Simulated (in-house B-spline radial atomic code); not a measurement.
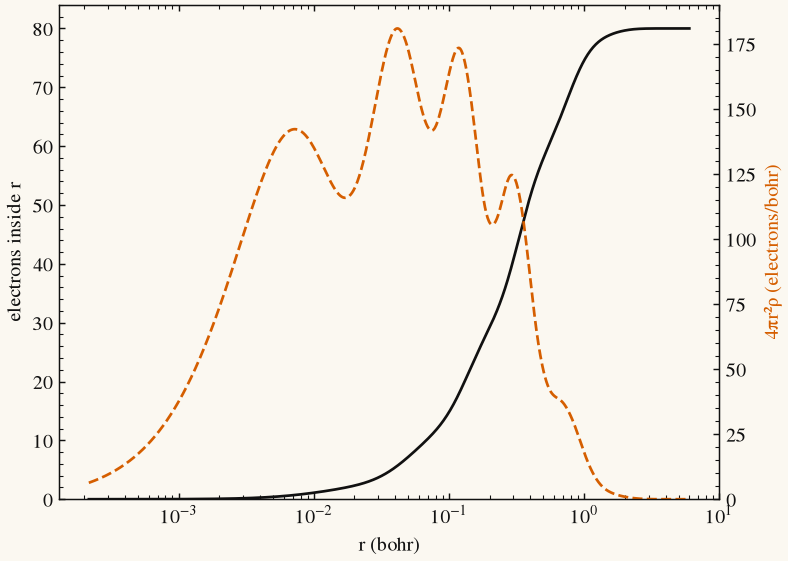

The U¹²⁺ ion; electrons: [Xe] 4f14 5d10 6s1 6d1 (high spin). Theory: scalar-relativistic (spin-free one-electron X2C) PBE, spin-polarised, spherical fractional occupations, Fermi nucleus, basis-set limit (computed with an in-house B-spline radial code). Radial functions and radii carry no picture-change correction.

The plot shows the number of electrons inside radius r (solid) and the radial density 4πr²ρ (dashed).

Read the plot.

Answer. The count levels off at 80 electrons. Half of them lie within 0.294 bohr, 90 % within 0.883 bohr and 99 % within 1.68 bohr. The radial density has minima at 0.017, 0.075 and 0.21 bohr, where the count stands at 2.0, 11.0 and 30.2; these part the shells that the density resolves.

Time and hardware: the calculation behind this took 0.31 s (wall time) on one thread (processor not recorded).
